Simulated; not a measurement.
# Cd: band-structure calculation

- system: Cd (1 atom in the cell)
- method: DFT, PBEsol, all-electron LAPW, scalar-relativistic, no spin polarisation

It belongs to a series of runs on one base structure; here: functional pbesol. Figures and captions count atoms from 1; the log counts them from 0 in places.

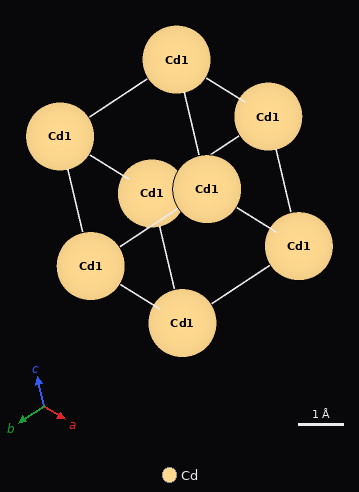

Fig. 1: The structure (spheres-only view of the cell of the calculation, seen at an oblique angle; atoms are numbered from 1 in the order of the input).

**Results in brief**

| quantity | value |
| --- | --- |
| outcome | converged |
| space group (tolerance 0.01 Å) | Im-3m (229) |
| electrons in bands (core shells apart) | 20 |
| free energy | −152164.9635 eV |
| Fermi energy | 14.024 eV |
| pressure | −3.73 GPa |
| electronic character | metal |
| largest force (length of the vector) | under 0.001 eV/Å |
| hardware | 1 thread of AMD EPYC (Zen 3), 24 GiB of memory available, shared host |
| wall time | 8.5 s |
| peak memory | 0.34 GiB |

**The input**
```yaml
crystal:
  lattice:
    - [-1.802494741, 1.802494741, 1.802494741]
    - [1.802494741, -1.802494741, 1.802494741]
    - [1.802494741, 1.802494741, -1.802494741]
  atoms:
    - { symbol: Cd, position: [0.0, 0.0, 0.0] }
kpoints:
  mp_grid: { grid: [17, 17, 17] }
  band_path:
    path:
      - [0.0, 0.0, 0.0]
      - [0.5, -0.5, 0.5]
      - [0.0, 0.0, 0.5]
      - [0.0, 0.0, 0.0]
      - [0.25, 0.25, 0.25]
      - [0.5, -0.5, 0.5]
      - [0.25, 0.25, 0.25]
      - [0.0, 0.0, 0.5]
    npoints: 5
scf:
  occupations: { method: fermi_dirac, width: 0.03 }
hamiltonian:
  xc: pbesol
  pseudopotentials: { kind: all_electron, lapw: { basis_error: 0.001 } }
output:
  forces: true
  stress: true
  eigenvalues: true
```

Launched with:
```bash
dft run input.yaml --threads 1 --pin off --max-ram 2048MiB --backend cpu --events-out ev --progress --plain --runs-dir out
```

**What the program printed**
```
LAPW: plane waves up to 7.243 Å⁻¹, error target 1.0e-3 eV per atom; small_component_spin mean_spin; Cd in spheres of 1.561 Å, 20 of its electrons in bands, Dirac shells [] (how accurate: hamiltonian.pseudopotentials.lapw.basis_error, Limitations)
Engine: dft, x86_64-unknown-linux-gnu
Pseudopotentials: kind: all_electron
Pseudopotential: Cd, LAPW, valence charge 20, lapw/all_electron/scalar/gaussian/Cd, Koelling and Harmon's equation, gaussian nucleus
Functional definition: PBEsol
  exchange = pbesol_x
  correlation = pbesol_c
Crystal: 1 atoms, lattice volume = 23.425 Å³
Basis set: ecut = 199.89710423332477 eV, 141 PW (Γ), exchange–correlation at level 2
Bands: 14, of which v1, the nominal top of the filled ones, is band 10 counted from 1 (9 counted from 0)
Symmetry: 48 space group operations
Space group: Im-3m (ITA 229), of the structure as read, at distance tolerance 2.9e-5 Å
k-points: 165 of 4913
Non-local potential: Cd, projectors of the file, none
Initial density: superposition of atomic densities (chi_scale 0.1, normalization cell)
Initial wavefunctions: plane waves of lowest kinetic energy (no species holds an atomic orbital)
Functional: x = pbesol(κ = 0.804, μ = 0.12345679012345678), c = pbesol(β = 0.046)
iter 1 solved again at ethr=1.14e-4 eV; its pass at ethr=1.00e-1 eV (dr2=2.28e-2 eV) is discarded
SCF iter   1: F=—  HF=-152165.016262 eV  |F-HF|=—  |Δ(HF+E_count)|=         —  Δρ=1.10e-2  dr2=2.30e-2  ethr=1.14e-4  ⟨swp⟩=3.2  Hψ=16563  notcnv=0
preconditioner: auto → none  [insulator: Δε(μ)=0.086 eV  Ē_g=15.591 eV  σ=0.030 eV  W_gap=0.56  n_scr=12 (ndim 8)  ℏωp=26.6 eV  f_vac=0.000  D(μ)=0.40/eV (n_scr^D=0)  ε∞_Penn≈3.9]
SCF iter   2: F=—  HF=-152164.969249 eV  |F-HF|=—  |Δ(HF+E_count)|=   4.70e-2  Δρ=3.51e-3  dr2=2.30e-3  ethr=1.14e-4  ⟨swp⟩=2.0  Hψ=7289  notcnv=0
SCF iter   3: F=—  HF=-152164.963769 eV  |F-HF|=—  |Δ(HF+E_count)|=   5.48e-3  Δρ=2.33e-3  dr2=1.01e-3  ethr=1.15e-5  ⟨swp⟩=2.0  Hψ=6632  notcnv=0
SCF iter   4: F=—  HF=-152164.963551 eV  |F-HF|=—  |Δ(HF+E_count)|=   2.18e-4  Δρ=1.02e-3  dr2=1.92e-4  ethr=5.05e-6  ⟨swp⟩=2.0  Hψ=6631  notcnv=0
iter 5 solved again at ethr=4.46e-8 eV; its pass at ethr=9.60e-7 eV (dr2=8.92e-6 eV) is discarded
SCF iter   5: F=—  HF=-152164.963470 eV  |F-HF|=—  |Δ(HF+E_count)|=   8.10e-5  Δρ=2.20e-4  dr2=8.91e-6  ethr=4.46e-8  ⟨swp⟩=2.0  Hψ=11255  notcnv=0
SCF iter   6: F=—  HF=-152164.963468 eV  |F-HF|=—  |Δ(HF+E_count)|=   2.56e-6  Δρ=2.36e-5  dr2=1.01e-7  ethr=4.46e-8  ⟨swp⟩=2.0  Hψ=6631  notcnv=0
SCF iter   7: F=-152164.963468 eV  HF=-152164.963468 eV  |F-HF|=1.46e-10  |Δ(HF+E_count)|=   1.72e-8  Δρ=1.28e-6  dr2=2.83e-10  ethr=5.03e-10  ⟨swp⟩=2.0  Hψ=6636  notcnv=0
SCF 1 converged in 7 iterations: F = -152164.963468 eV  dr2 = 2.83e-10
```

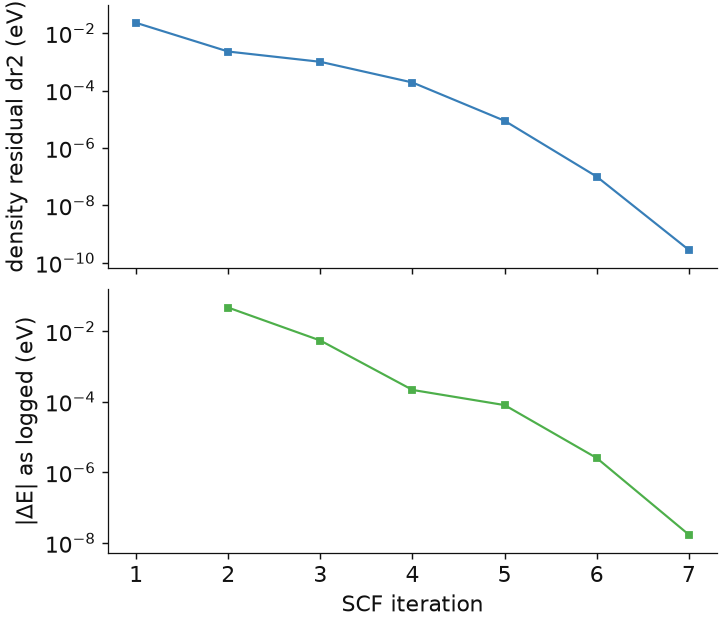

Fig. 2: Convergence of the self-consistent field: density residual dr2 and size of the energy change against the SCF iteration. The residual falls at every step.

```
NSCF: frozen V_eff on 36 k-points
SCF converged after 7 iterations
Free energy (F): -152164.963468 eV
Harris-Foulkes:  -152164.963468 eV  (|F-HF|=1.46e-10)
Internal energy: -152164.962321 eV  (E = F + TS)
E sigma→0 (E₀):  -152164.962894 eV
Entropy (-TS):   -0.001147 eV (-1.147 meV/atom)
Fermi energy:    14.024472 eV
--- Per-component energies (eV) ---
  E_band       = -400.693572
  E_kinetic    = 159388.334575
  E_xc         = -4137.689853
  E_electrostatic = -307415.607044  (all electrons and nuclei)
  E_smearing   = -0.001147  (= −TS)
  E_closure    = 0.000000  (closes the sum)
  E_atoms      = -152163.870615  (free atoms, spherical and without spin; not in F)
  Σ components = -152164.963468   (vs F -152164.963468, Δ=0.00e0)
  Basis errors (estimates in eV, not in F): energy 2.4e-4 per atom: plane waves 2.4e-4 (1.2e-4 summed), levels above the bands 2.2e-120, relativity 8.1e-9, radial functions 2.8e-6, core shells 1.5e-8; eigenvalues (radial functions only) 6.5e-5; not estimated: angular momenta, meshes, grids; target (lapw.basis_error) 1.0e-3; muffin-tin radii Cd 1.561 Å
--- Forces (eV/Å), atoms counted from 1 ---
  atom   1  Cd    -0.00000000    -0.00000000     0.00000000
  max |Σ_I F_I| component: 3.94e-31 eV/Å
--- Stress (GPa, compression-positive) ---
       -3.729703      -0.000000       0.000000
       -0.000000      -3.729703       0.000000
        0.000000       0.000000      -3.729703
  P = ⅓ Tr σ = -3.7297 GPa (-37.297 kbar)
--- Band table (eV; the first three rows and the last of 165) ---
  k-point 0: bands = ["-88.6514", "-49.7202", "-49.7202", "-49.7202", "5.0698", "5.0698", "5.0698", "5.6405", "5.6405", "5.7247", "28.6076", "28.6076", "28.6076", "29.4307"]
  k-point 1: bands = ["-88.6513", "-49.7211", "-49.7206", "-49.7202", "5.0599", "5.0734", "5.0988", "5.6290", "5.6409", "5.8157", "27.7563", "28.3987", "28.5171", "28.8926"]
  k-point 2: bands = ["-88.6511", "-49.7238", "-49.7216", "-49.7202", "5.0318", "5.0720", "5.1832", "5.5988", "5.6420", "6.0985", "25.6767", "27.5240", "27.8024", "28.2948"]
  k-point 164: bands = ["-88.6477", "-49.7419", "-49.7418", "-49.7418", "4.6574", "4.6634", "5.9164", "5.9164", "5.9228", "16.8353", "17.4561", "17.4561", "19.5761", "21.8788"]
```

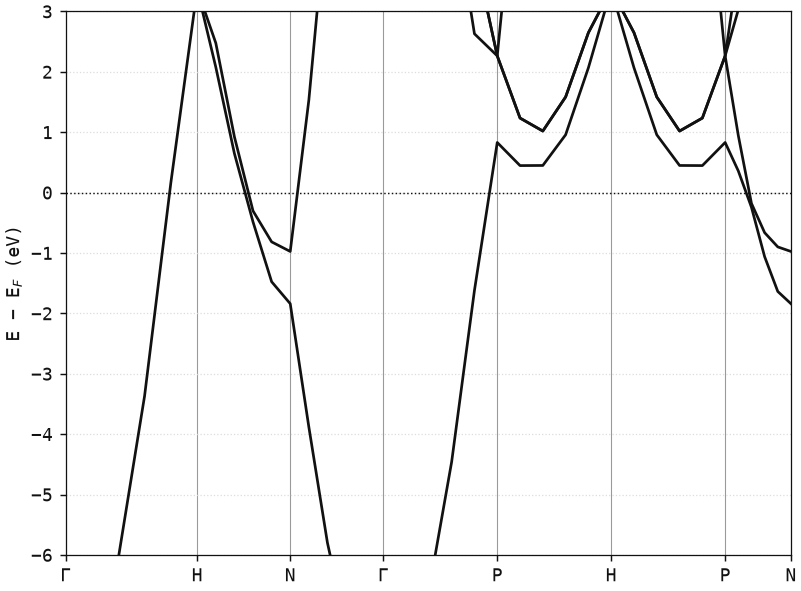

Fig. 3: Band structure along Γ–H–N–Γ–P–H–P–N, with energies from the Fermi level. Bands cross the Fermi level: a metal at this level of theory.
